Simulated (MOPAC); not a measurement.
# C2H6GeO2 (SMILES CC(=O)[O][GeH3]): PM6-D3

Aim: the adiabatic ionisation energy of C2H6GeO2 at PM6-D3, from 2 runs. 

The calculation is run with MOPAC 23.2.5.

3 further runs of the same task are left out: 3 set aside as unsound or not needed.

### 1 The system as given

C2H6GeO2 has 11 atoms, charge 0, and is taken as a singlet. As SMILES, `CC(=O)[O][GeH3]`. All atoms were displaced at random from a relaxed shape. The run starts from this shape.

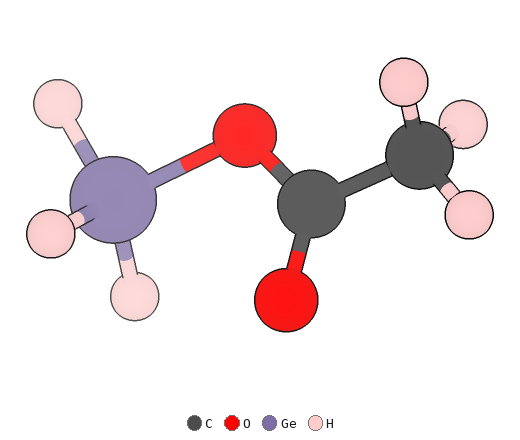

Viewed from a chosen angle; carbon dark grey, oxygen red, germanium purple, hydrogen pink.

### 2 A geometry optimisation at PM6-D3

input.mop reads:

```
PM6-D3 CYCLES=300 BONDS GNORM=0.01 GRADIENTS DISP EF AUX(PRECISION=9) THREADS=1
C2H6GeO2

C -0.101739 1 -1.586252 1 1.212652 1
C -0.284482 1 -0.556793 1 0.154253 1
O -1.124143 1 -0.658916 1 -0.735410 1
O 0.553749 1 0.470292 1 0.231800 1
Ge 0.303212 1 1.701042 1 -1.106961 1
H -0.793035 1 -2.386013 1 1.080694 1
H 0.940700 1 -1.970385 1 1.187230 1
H -0.239781 1 -1.099652 1 2.202996 1
H -1.120207 1 2.292981 1 -0.977565 1
H 1.366644 1 2.712762 1 -0.742447 1
H 0.556190 1 1.047911 1 -2.458503 1
```

On the command line:

```bash
mopac input.mop
```

input.out:

```text
MOPAC v23.2.5
PM6-D3 CALCULATION RESULTS
[...]
 *  GNORM      - EXIT WHEN GRADIENT NORM DROPS BELOW 0.010
[...]
           Empirical Formula: C2 H6 O2 Ge  =    11 atoms
      MOLECULAR POINT GROUP   :   Cs
[...]
 CYCLE:     1 TIME:   0.008 TIME LEFT:  2.00D  GRAD.:    73.963 HEAT: -84.25149
[...]
 CYCLE:    47 TIME:   0.004 TIME LEFT:  2.00D  GRAD.:     0.035 HEAT: -89.62708
[...]
     SCF FIELD WAS ACHIEVED
[...]
                              SUM =        -89.62708 KCAL/MOL = FINAL HEAT OF FORMATION
          TOTAL ENERGY            =       -990.03686 EV
          ELECTRONIC ENERGY       =      -3173.40463 EV
          CORE-CORE REPULSION     =       2183.36777 EV
          COSMO AREA              =        133.91 SQUARE ANGSTROMS
          COSMO VOLUME            =        122.77 CUBIC ANGSTROMS
          GRADIENT NORM           =          0.03550          =       0.01070 PER ATOM
          IONIZATION POTENTIAL    =         10.804923 EV
          HOMO LUMO ENERGIES (EV) =        -10.805 -0.220
          NO. OF FILLED LEVELS    =         15
          MOLECULAR WEIGHT        =        134.6582         POINT GROUP:  Cs
[...]
                             CARTESIAN COORDINATES
   1    C       -0.039295803    -1.553725489     1.268694153
   2    C       -0.374555880    -0.661341960     0.116621614
   3    O       -1.225500667    -0.840833225    -0.731505523
   4    O        0.407612668     0.423101589     0.114645672
   5   Ge        0.363603503     1.815486499    -1.120855109
   6    H       -0.702864196    -2.430290082     1.288809333
   7    H        1.001465047    -1.905178124     1.206499035
   8    H       -0.135309174    -1.019546014     2.225776210
   9    H       -1.026356255     2.391109470    -0.964054479
  10    H        1.495883540     2.614671395    -0.516307887
  11    H        0.646631753     1.137043835    -2.442747880
           Empirical Formula: C2 H6 O2 Ge  =    11 atoms
[...]
              NET ATOMIC CHARGES AND DIPOLE CONTRIBUTIONS
  ATOM NO.   TYPE          CHARGE      No. of ELECS.   s-Pop       p-Pop
    1          C          -0.582569        4.5826     1.09881     3.48376
    2          C           0.717296        3.2827     1.06952     2.21318
    3          O          -0.553466        6.5535     1.85395     4.69951
    4          O          -0.640083        6.6401     1.78575     4.85433
    5         Ge           0.278563        3.7214     1.20579     2.51564
    6          H           0.194848        0.8052     0.80515
    7          H           0.197973        0.8020     0.80203
    8          H           0.198128        0.8019     0.80187
    9          H           0.061194        0.9388     0.93881
   10          H           0.066503        0.9335     0.93350
   11          H           0.061613        0.9384     0.93839
 DIPOLE           X         Y         Z       TOTAL
 POINT-CHG.     1.844     2.251     0.245     2.920
 HYBRID        -0.010    -0.243     0.193     0.310
 SUM            1.834     2.008     0.437     2.754
[...]
 * JOB ENDED NORMALLY *
[...]
```

It took 0.18 s on 1 thread of Intel Xeon Platinum 8259CL at 2.50GHz (Skylake/Cascade Lake), shared host.

Steps, from the record of the run:

| step | energy from the first frame kept (eV) | largest force (eV/Å) |
| --- | --- | --- |
| 0 | 0.0000 | 1.9949 |
| 2 | -0.1014 | 1.5707 |
| 4 | -0.1531 | 0.8863 |
| 6 | -0.1800 | 0.5533 |
| 8 | -0.1910 | 0.3236 |
| 10 | -0.2019 | 0.1860 |
| 12 | -0.2152 | 0.1899 |
| 14 | -0.2277 | 0.1070 |
| 16 | -0.2303 | 0.0649 |
| 18 | -0.2313 | 0.0278 |
| 20 | -0.2316 | 0.0281 |
| 22 | -0.2321 | 0.0312 |
| 24 | -0.2324 | 0.0255 |
| 26 | -0.2328 | 0.0275 |
| 28 | -0.2330 | 0.0165 |
| 30 | -0.2331 | 0.0181 |
| 32 | -0.2331 | 0.0069 |
| 34 | -0.2331 | 0.0017 |
| 36 | -0.2331 | 0.0006 |
| 38 | -0.2331 | 0.0007 |
| 40 | -0.2331 | 0.0004 |
| 42 | -0.2331 | 0.0005 |
| 44 | -0.2331 | 0.0004 |
| 46 | -0.2331 | 0.0007 |

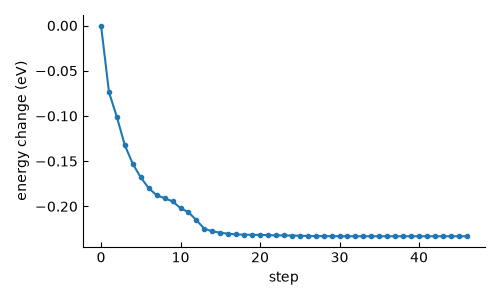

Energy along the run.

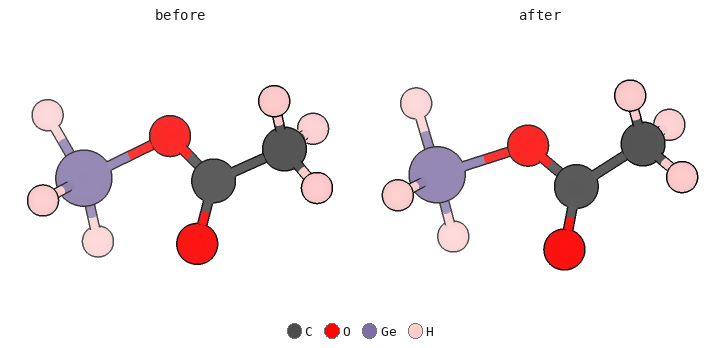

Before and after, at one scale.

After the run. Bond lengths: C1–C2 1.495 Å, C2–O3 1.215 Å, C2–O4 1.337 Å, O4–Ge5 1.862 Å, C1–H6 1.100 Å, C1–H7 1.100 Å, C1–H8 1.100 Å, Ge5–H9 1.513 Å, Ge5–H10 1.512 Å, Ge5–H11 1.513 Å. Some angles: C1–C2–O3 127.4°, C1–C2–O4 110.7°, O3–C2–O4 121.9°, C2–O4–Ge5 126.4°, C2–C1–H6 110.8°, C2–C1–H7 111.0°, C2–C1–H8 111.2°, O4–Ge5–H9 103.7°, O4–Ge5–H10 96.4°, O4–Ge5–H11 103.9°.

### 3 The doublet cation: a geometry optimisation at PM6-D3

mol.mop reads:

```
PM6-D3 DOUBLET CYCLES=300 GNORM=0.05 DISP CHARGE=1 UHF AUX(PRECISION=6) T=10M THREADS=1
C2H6GeO2 charge 1

C -0.039296 1 -1.553725 1 1.268694 1
C -0.374556 1 -0.661342 1 0.116622 1
O -1.225501 1 -0.840833 1 -0.731506 1
O 0.407613 1 0.423102 1 0.114646 1
Ge 0.363604 1 1.815486 1 -1.120855 1
H -0.702864 1 -2.430290 1 1.288809 1
H 1.001465 1 -1.905178 1 1.206499 1
H -0.135309 1 -1.019546 1 2.225776 1
H -1.026356 1 2.391109 1 -0.964054 1
H 1.495884 1 2.614671 1 -0.516308 1
H 0.646632 1 1.137044 1 -2.442748 1
```

On the command line:

```bash
mopac mol.mop
```

mol.out, cut to the lines that bear on the results:

```text
MOPAC v23.2.5
PM6-D3 CALCULATION RESULTS
[...]
 *  GNORM      - EXIT WHEN GRADIENT NORM DROPS BELOW 0.050
[...]
           Empirical Formula: C2 H6 O2 Ge  =    11 atoms
      MOLECULAR POINT GROUP   :   Cs
[...]
 CYCLE:     1 TIME:   0.129 TIME LEFT: 10.00M  GRAD.:   188.588 HEAT:  143.4291
[...]
 CYCLE:    41 TIME:   0.000 TIME LEFT: 10.00M  GRAD.:     0.045 HEAT:  132.2235
[...]
     SCF FIELD WAS ACHIEVED
[...]
                              SUM =        132.22350 KCAL/MOL = FINAL HEAT OF FORMATION
          TOTAL ENERGY            =       -980.41952 EV
          ELECTRONIC ENERGY       =      -3134.88873 EV
          CORE-CORE REPULSION     =       2154.46921 EV
          COSMO AREA              =        136.33 SQUARE ANGSTROMS
          COSMO VOLUME            =        124.16 CUBIC ANGSTROMS
          GRADIENT NORM           =          0.04459          =       0.01345 PER ATOM
          IONIZATION POTENTIAL    =         16.254627 EV
          ALPHA SOMO LUMO (EV)    =        -16.307 -5.618
          BETA  SOMO LUMO (EV)    =        -16.255 -8.298
          NO. OF ALPHA ELECTRONS  =         15
          NO. OF BETA  ELECTRONS  =         14
          MOLECULAR WEIGHT        =        134.6582         POINT GROUP:  Cs
[...]
                             CARTESIAN COORDINATES
[...]
              NET ATOMIC CHARGES AND DIPOLE CONTRIBUTIONS
  ATOM NO.   TYPE          CHARGE      No. of ELECS.   s-Pop       p-Pop
    1          C          -0.553981        4.5540     1.10336     3.45062
    2          C           0.590566        3.4094     1.10199     2.30744
    3          O           0.042125        5.9579     1.91971     4.03816
    4          O          -0.494283        6.4943     1.75089     4.74339
    5         Ge           0.478977        3.5210     1.24017     2.28086
    6          H           0.235494        0.7645     0.76451
    7          H           0.249161        0.7508     0.75084
    8          H           0.249317        0.7507     0.75068
    9          H           0.057530        0.9425     0.94247
   10          H           0.087766        0.9122     0.91223
   11          H           0.057329        0.9427     0.94267
 DIPOLE           X         Y         Z       TOTAL
 POINT-CHG.    -0.518    -2.434     1.461     2.886
 HYBRID        -0.120     0.021    -0.160     0.201
 SUM           -0.638    -2.414     1.301     2.815
[...]
 * JOB ENDED NORMALLY *
[...]
```

Wall time 0.3 s (1 thread of Intel Xeon Platinum 8259CL at 2.50GHz (Skylake/Cascade Lake), shared host).

Step by step:

| step | energy from the first frame kept (eV) | largest force (eV/Å) |
| --- | --- | --- |
| 0 | 0.0000 | 6.2435 |
| 2 | -0.3640 | 1.4978 |
| 4 | -0.3960 | 1.6899 |
| 6 | -0.4506 | 0.5257 |
| 8 | -0.4697 | 0.1882 |
| 10 | -0.4785 | 0.1958 |
| 12 | -0.4835 | 0.0562 |
| 14 | -0.4842 | 0.0312 |
| 16 | -0.4846 | 0.0300 |
| 18 | -0.4849 | 0.0206 |
| 20 | -0.4853 | 0.0387 |
| 22 | -0.4855 | 0.0530 |
| 24 | -0.4857 | 0.0139 |
| 26 | -0.4858 | 0.0087 |
| 28 | -0.4858 | 0.0108 |
| 30 | -0.4859 | 0.0036 |
| 32 | -0.4859 | 0.0060 |
| 34 | -0.4859 | 0.0079 |
| 36 | -0.4859 | 0.0083 |
| 38 | -0.4859 | 0.0030 |
| 40 | -0.4859 | 0.0010 |

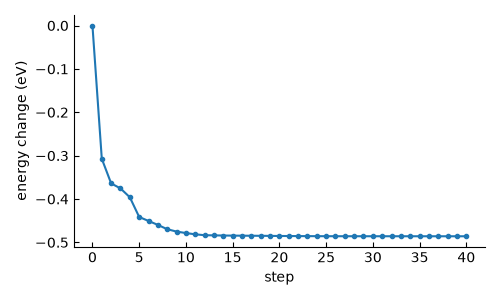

Energy along the run.

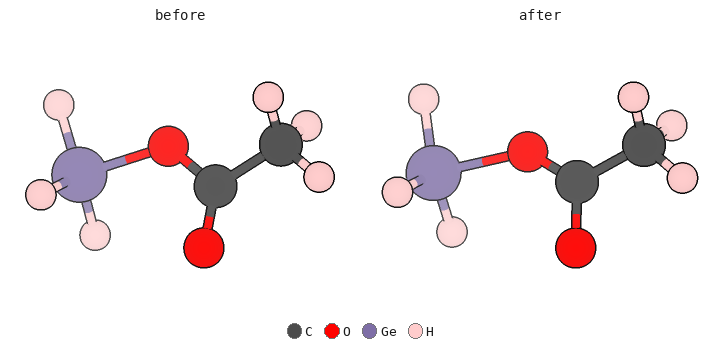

Before and after, at one scale.

After the run. Bond lengths: C1–C2 1.484 Å, C2–O3 1.309 Å, C2–O4 1.254 Å, O4–Ge5 1.943 Å, C1–H6 1.109 Å, C1–H7 1.114 Å, C1–H8 1.114 Å, Ge5–H9 1.509 Å, Ge5–H10 1.512 Å, Ge5–H11 1.509 Å. Some angles: C1–C2–O3 113.2°, C1–C2–O4 122.5°, O3–C2–O4 124.4°, C2–O4–Ge5 139.3°, C2–C1–H6 114.3°, C2–C1–H7 111.2°, C2–C1–H8 111.1°, O4–Ge5–H9 99.3°, O4–Ge5–H10 92.9°, O4–Ge5–H11 99.4°.

### 4 What came out

Level: PM6-D3.

```
                                                               quantity           value
                                 run 1, PM6-D3: total energy at the end    -36.38318 Eh
                                           run 1, PM6-D3: dipole moment          2.75 D
                                             run 1, PM6-D3: HOMO energy       -10.80 eV
                                             run 1, PM6-D3: LUMO energy        -0.22 eV
                                           run 1, PM6-D3: HOMO–LUMO gap        10.58 eV
                                       run 1, PM6-D3: dispersion energy    -8.23 kJ/mol
                                       run 1, PM6-D3: heat of formation  -89.6 kcal/mol
                                doublet cation: total energy at the end    -36.02975 Eh
                             doublet cation: HOMO energy (over α and β)       -16.25 eV
                             doublet cation: LUMO energy (over α and β)        -8.30 eV
                                      doublet cation: dispersion energy    -7.94 kJ/mol
                                      doublet cation: heat of formation  132.2 kcal/mol
                                                   doublet cation: ⟨S²⟩           0.788
adiabatic ionisation energy (to the doublet cation, no zero-point term)        9.620 eV
```

The adiabatic ionisation energy (to the doublet cation, no zero-point term) is 9.62 eV (928 kJ/mol). The optimisation (run 1, PM6-D3) took 46 steps and changed the energy by -0.233 eV. The optimisation (doublet cation) took 40 steps and changed the energy by -0.486 eV.
